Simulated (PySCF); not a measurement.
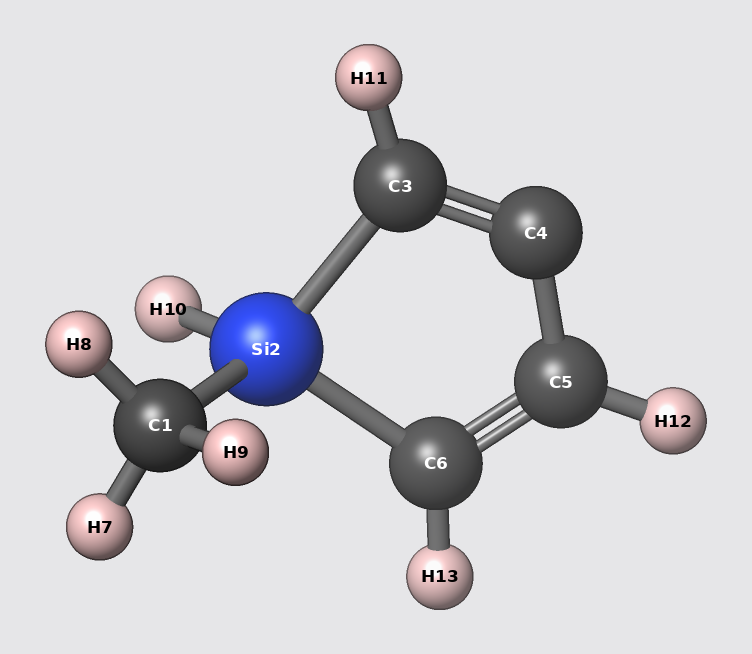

State: neutral, doublet. The geometry was computed by an optimisation with GFN2-xTB. No frequency run is at hand to confirm it as a minimum. Computed with UKS B3LYP, pcH-1 on C H Si, non-relativistic (PySCF 2.14.0). Fermi-contact and spin-dipolar terms alone, no spin-orbit part.

Question. Which nucleus has the largest dipolar (anisotropic) hyperfine coupling?

Answer. 13C at C4: principal values −75.5, −56.4, 131.9 MHz.

List the isotropic and dipolar parts for the nuclei with the largest dipolar parts, one of each equivalent set.

| atom | isotope | a_iso (MHz) | dipolar part (MHz) |
| --- | --- | --- | --- |
| C4 | 13C | 356.8 | −75.5, −56.4, 131.9 |
| Si2 | 29Si | −106.3 | −26.3, 12.9, 13.4 |
| C3 | 13C | −9.9 | −22.1, −0.1, 22.2 |
| C5 | 13C | 48.9 | −10.5, −4.3, 14.8 |
| H11 | 1H | 81.5 | −7.1, −5.2, 12.3 |
| H12 | 1H | 18.2 | −6.7, −5.3, 12.0 |
| H13 | 1H | 6.9 | −2.7, −2.1, 4.8 |
| C6 | 13C | 38.2 | −4.7, 1.1, 3.6 |

The geometry is semi-empirical. Around Si such bond lengths and angles can be off by a tenth of an ångström or more and by several degrees, and values that hang on the shape move with them.

Run time: the PySCF run behind this (13 atoms in its input) took 31 s of wall time on one thread of Intel Xeon 6975P-C, with a peak memory of 0.89 GiB. The host was shared with other jobs, which can slow a run.
